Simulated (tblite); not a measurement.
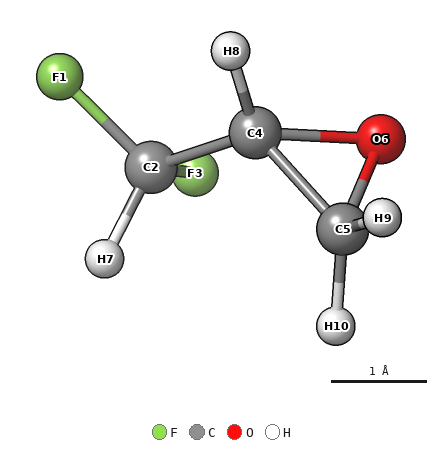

The input geometry (ball-and-stick view, seen at a tilt; atoms are numbered from 1 in the order of the input). Bond lengths as drawn: C–C 1.47 to 1.53 Å, C–F 1.35 Å, C–H 1.08 to 1.10 Å and C–O 1.39 to 1.40 Å.

## Run report: C₃H₄F₂O, saddle-point search

C₃H₄F₂O, SMILES FC(F)[C@H]1CO1, computed with GFN2-xTB saddle search (eigenvector following) and harmonic vibrations, gas phase (tblite 0.8.0).

What the program printed:
```
step      E/eV     max force
  0    -597.43488   0.0252
  1    -597.43409   0.0714
  2    -597.43443   0.0169
  3    -597.43423   0.0279
  4    -597.43425   0.0030
lowest wavenumbers (cm-1): -60.1 210.6 279.5 392.1 501.1 618.6
```

Trajectory as extended XYZ (Å, eV, eV/Å), 5 frames, from step=0 to step=4:
```
10
Properties=species:S:1:pos:R:3:forces:R:3 step=0 energy=-597.43488
F    -1.2625    1.9384    0.1672    0.0070  -0.0090   0.0040
C    -1.0559    0.5995    0.1708   -0.0070  -0.0030  -0.0060
F    -1.9434    0.0644   -0.6893    0.0100   0.0030  -0.0070
C     0.3861    0.3100   -0.2393    0.0040  -0.0080  -0.0030
C     1.0269   -0.9662    0.0909   -0.0020   0.0080  -0.0130
O     0.6110   -0.6619   -1.2060   -0.0200   0.0080   0.0030
H    -1.3038    0.2328    1.1811    0.0080  -0.0130   0.0070
H     0.9871    1.2130   -0.3209    0.0010  -0.0060  -0.0040
H     2.0993   -0.9959    0.2453    0.0020  -0.0060   0.0160
H     0.4551   -1.7342    0.6002   -0.0010   0.0250   0.0030
10
Properties=species:S:1:pos:R:3:forces:R:3 step=1 energy=-597.43409
F    -1.2858    1.9353    0.1113    0.0050  -0.0670   0.0030
C    -1.0514    0.6013    0.1752   -0.0350   0.0150  -0.0110
F    -1.9330    0.0060   -0.6528    0.0420   0.0350   0.0460
C     0.3933    0.3189   -0.2295    0.0010  -0.0050  -0.0070
C     1.0184   -0.9704    0.0772   -0.0080   0.0050  -0.0120
O     0.6228   -0.6299   -1.2177    0.0060   0.0040   0.0300
H    -1.2811    0.2759    1.2054   -0.0010   0.0150  -0.0380
H     1.0001    1.2204   -0.2801   -0.0080  -0.0130   0.0000
H     2.0877   -1.0164    0.2492   -0.0090   0.0000  -0.0030
H     0.4289   -1.7413    0.5619    0.0070   0.0120  -0.0080
10
Properties=species:S:1:pos:R:3:forces:R:3 step=2 energy=-597.43443
F    -1.2765    1.9347    0.1374    0.0000   0.0160   0.0020
C    -1.0526    0.5999    0.1732    0.0080  -0.0030   0.0020
F    -1.9356    0.0311   -0.6686   -0.0090  -0.0060  -0.0130
C     0.3908    0.3160   -0.2347    0.0000   0.0000   0.0010
C     1.0214   -0.9676    0.0830    0.0030  -0.0010   0.0030
O     0.6173   -0.6435   -1.2127   -0.0030  -0.0020  -0.0070
H    -1.2891    0.2550    1.1939    0.0000  -0.0070   0.0090
H     0.9951    1.2177   -0.2995    0.0020   0.0030  -0.0020
H     2.0917   -1.0089    0.2485    0.0020   0.0000   0.0020
H     0.4375   -1.7345    0.5795   -0.0010   0.0000   0.0040
10
Properties=species:S:1:pos:R:3:forces:R:3 step=3 energy=-597.43423
F    -1.2852    1.9344    0.1136    0.0020  -0.0270   0.0010
C    -1.0514    0.6012    0.1751   -0.0140   0.0060  -0.0040
F    -1.9324    0.0084   -0.6536    0.0160   0.0140   0.0180
C     0.3931    0.3187   -0.2299    0.0010  -0.0020  -0.0030
C     1.0185   -0.9700    0.0776   -0.0040   0.0030  -0.0050
O     0.6223   -0.6310   -1.2171    0.0020   0.0020   0.0120
H    -1.2819    0.2743    1.2040    0.0000   0.0060  -0.0160
H     0.9997    1.2200   -0.2819   -0.0030  -0.0050   0.0000
H     2.0878   -1.0159    0.2489   -0.0020   0.0000  -0.0010
H     0.4295   -1.7402    0.5633    0.0020   0.0040  -0.0030
10
Properties=species:S:1:pos:R:3:forces:R:3 step=4 energy=-597.43425
F    -1.2871    1.9334    0.1080    0.0000  -0.0030   0.0000
C    -1.0511    0.6014    0.1755   -0.0010   0.0010   0.0000
F    -1.9314    0.0037   -0.6494    0.0020   0.0010   0.0020
C     0.3936    0.3192   -0.2288    0.0000   0.0000   0.0000
C     1.0179   -0.9705    0.0763   -0.0010   0.0000  -0.0010
O     0.6235   -0.6280   -1.2179    0.0000   0.0000   0.0010
H    -1.2806    0.2793    1.2057    0.0000   0.0010  -0.0020
H     1.0006    1.2202   -0.2776    0.0000  -0.0010   0.0000
H     2.0868   -1.0174    0.2489    0.0000   0.0000   0.0000
H     0.4278   -1.7414    0.5593    0.0000   0.0010   0.0000
```

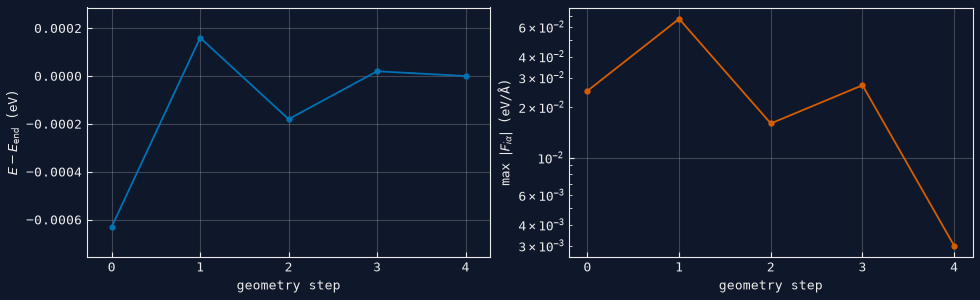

Progress of the saddle-point search, step by step (steps are counted from 0).

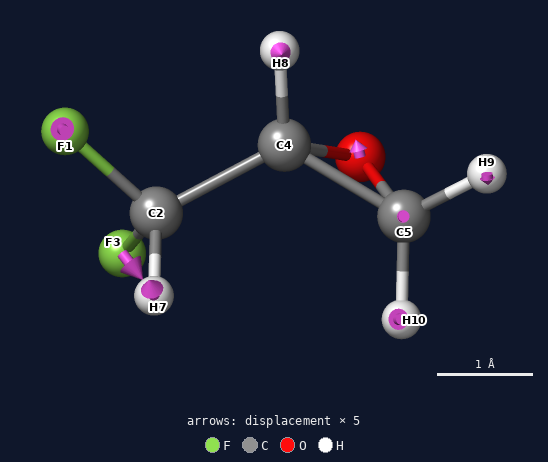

The starting structure with the displacements as pink arrows, magnified 5 times (ball-and-stick view, seen at a tilt). The two geometries are laid on each other by the best rigid fit. The energy rises by 0.001 eV in 4 geometry steps. Largest force component: 0.025 eV/Å at the start, 0.003 eV/Å at the end. F3 moves most after the best rigid fit: 0.074 Å. By element the largest moves are F 0.074 Å, H 0.057 Å, O 0.038 Å, C 0.018 Å. (Atoms are counted from 1 in the order of the input.)

This output came from the following input.

The input:
```
{"job": {"xc": "GFN2-xTB", "basis": "xTB", "kind": "saddle"}, "charge": 0, "multiplicity": 1}
F     -1.262525     1.938399     0.167206
C     -1.055944     0.599492     0.170836
F     -1.943372     0.064448    -0.689273
C      0.386089     0.310024    -0.239275
C      1.026941    -0.966156     0.090851
O      0.611012    -0.661889    -1.206037
H     -1.303772     0.232784     1.181071
H      0.987148     1.212973    -0.320897
H      2.099294    -0.995856     0.245319
H      0.455129    -1.734220     0.600198
```

The first line tells a small driver script what to run in tblite; the rest is the geometry in Å.

Command:
```bash
OMP_NUM_THREADS=1 python <driver script> task.json out
```

Results in brief:

```tsv
quantity	value
outcome	converged
total energy	−597.4343 eV
point group	C1
hardware	1 CPU thread, shared host
wall time	2.3 s
peak memory	0.18 GiB
```

Hardware used: one thread of Intel Xeon at 2.5 GHz. The machine was shared with other jobs.
